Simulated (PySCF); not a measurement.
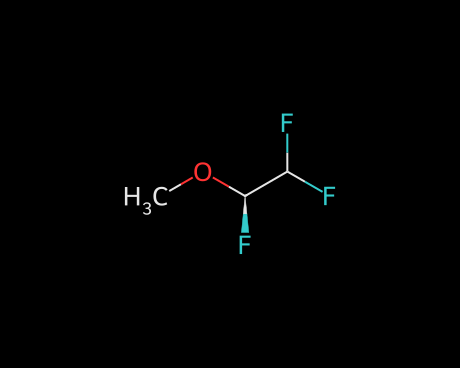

2D structure.

Question: Transcribe the drawing into SMILES.

Answer: CO[C@H](F)C(F)F

Question: Give the formula, hydrogens included.

Answer: C3H5F3O.

Question: An optimisation with PBE0-D3(BJ)/def2-SVP gave a structure of which point group?

Answer: C1.

More results for the same structure follow; atom numbers are the same in all pictures, views and colours differ. The computed structure is the end point of a PBE0-D3(BJ)/def2-SVP optimisation. No frequency run is at hand to confirm it as a minimum.

### Geometry

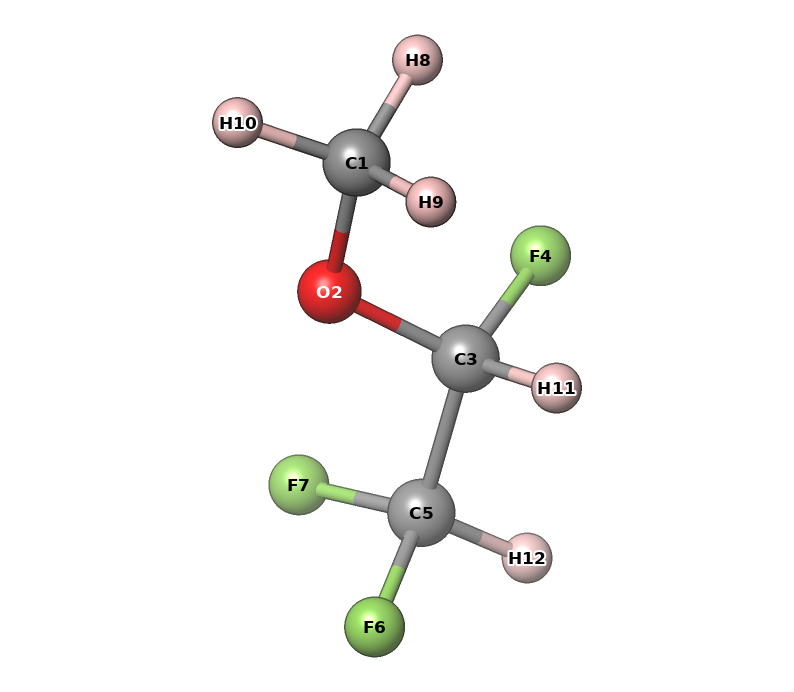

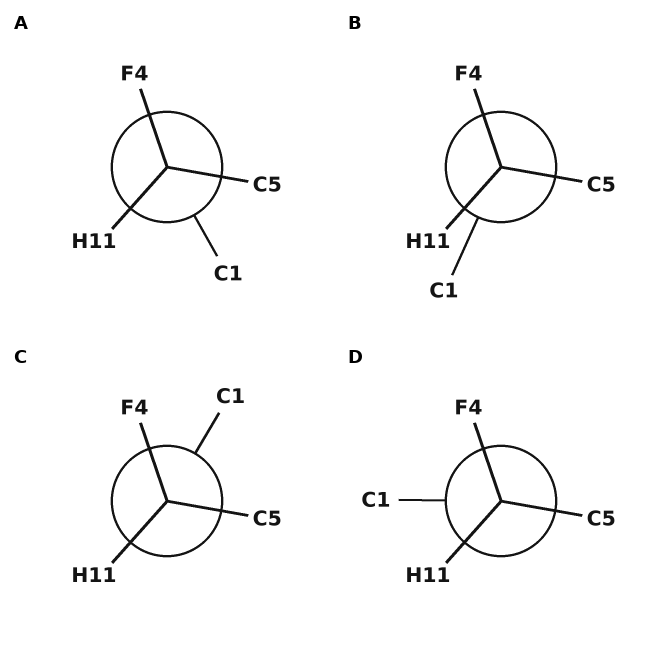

Depth is shown by fading: the farther an atom, the more it takes the colour of the background. Bonds that would overlap in a projection are set slightly apart. No frequency run is at hand to confirm it as a minimum.

Question: Which Newman projection shows the view along C3–O2, with C3 in front?

Answer: D. The torsion angle F4–C3–O2–C1 is −71°, synclinal (gauche).

### Spin–spin coupling

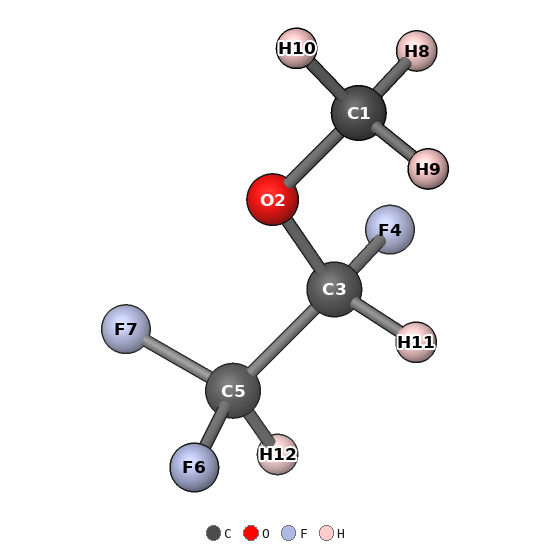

No frequency run is at hand to confirm it as a minimum. Properties computed with B3LYP/def2-TZVP indirect spin-spin coupling, non-relativistic, gas phase (PySCF 2.14.0). Isotopes: 13C, 19F, 1H, 17O.

Give the spin–spin coupling constants of these pairs, with the number of bonds between them: C3/F4, C5/F6, C5/F7, C3/F6, F4/H11, F4/C5, F6/H12, F6/F7, F7/H12, O2/F7, O2/F6, F4/F6, F4/F7, F7/H11.

```
   pair  bonds apart  J (Hz)
 C3, F4            1  −311.8
 C5, F6            1  −336.5
 C5, F7            1  −352.3
 C3, F6            2    29.7
F4, H11            2    64.0
 F4, C5            2    35.4
F6, H12            2    55.3
 F6, F7            2   208.9
F7, H12            2    55.4
 O2, F7            3    −4.3
 O2, F6            3     0.5
 F4, F6            3   −31.2
 F4, F7            3   −17.8
F7, H11            3    11.6
```

Density functionals are unreliable for couplings to fluorine, so those rows may be far off.

### Levels of theory compared

No frequency run is at hand to confirm it as a minimum. Program: PySCF 2.14.0.

Compare HOMO–LUMO gap (eV) at these levels: B3LYP/def2-TZVP; B3LYP/pcJ-0; B97-2/pcJ-1; BHandHLYP/pcJ-1; CAM-B3LYP/pcJ-1; KT2/pcJ-1; LDA/pcJ-1; PBE/pcJ-1; PBE0/pcJ-1.

| level | HOMO–LUMO gap (eV) |
| --- | --- |
| B3LYP/def2-TZVP | 9.46 |
| B3LYP/pcJ-0 | 10.70 |
| B97-2/pcJ-1 | 9.96 |
| BHandHLYP/pcJ-1 | 12.52 |
| CAM-B3LYP/pcJ-1 | 12.52 |
| KT2/pcJ-1 | 7.79 |
| LDA/pcJ-1 | 7.58 |
| PBE/pcJ-1 | 7.65 |
| PBE0/pcJ-1 | 10.22 |

### Dipole moment

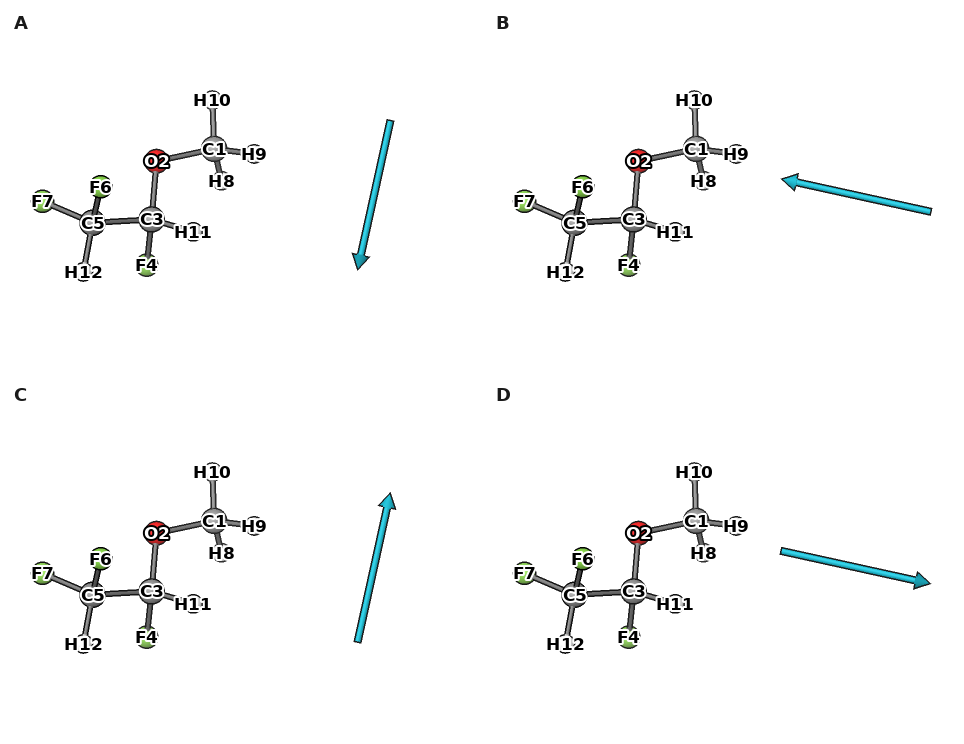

The same molecule four times, each with an arrow. No frequency run is at hand to confirm it as a minimum. Properties computed with B97-2/pcJ-1, gas phase (PySCF 2.14.0).

Question: Which arrow points along the dipole moment, from the negative to the positive end?

Answer: D. The dipole moment is 2.59 D; it points from the side of F7 to the side of H9 (the outermost atoms at the two ends).

Time and hardware: 10 timed runs behind this (inputs of 12 atoms) took 23 s to 1.9 min of wall time each (median 81 s), on one thread of Arm Neoverse N1. Among them: B3LYP/pcJ-0 indirect spin-spin coupling, 23 s; PBE/pcJ-1 indirect spin-spin coupling, 51 s; PBE0/pcJ-1 indirect spin-spin coupling, 80 s; B97-2/pcJ-1 indirect spin-spin coupling, 81 s; BHandHLYP/pcJ-1 indirect spin-spin coupling, 88 s; PBE0-D3(BJ)/def2-SVP geometry optimisation, 1.9 min. Each time covers all that its run computed. The hosts were shared with other jobs, which can slow a run.
